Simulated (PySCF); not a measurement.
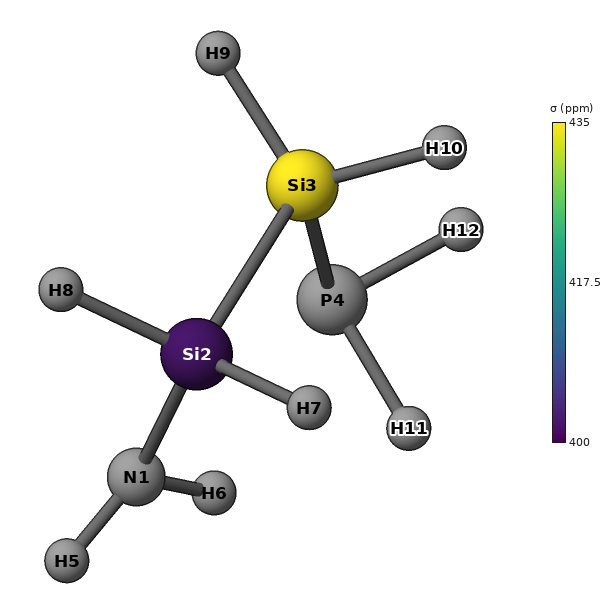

Atoms are coloured by their isotropic NMR shieldings (Si only, the others grey). Geometry: a frame of a GFN2-xTB molecular-dynamics simulation, not a minimum. Level of theory: GIAO PBE0/pcSseg-1 NMR shielding, non-relativistic, gas phase (PySCF 2.14.0).

List the isotropic NMR shieldings of the Si atoms.

```csv
atom,σ (ppm)
Si2,402.1
Si3,434.8
```

The PBE0/pcSseg-1 NMR shielding run behind this (12 atoms in its input) took 30 s on one thread (processor not recorded).
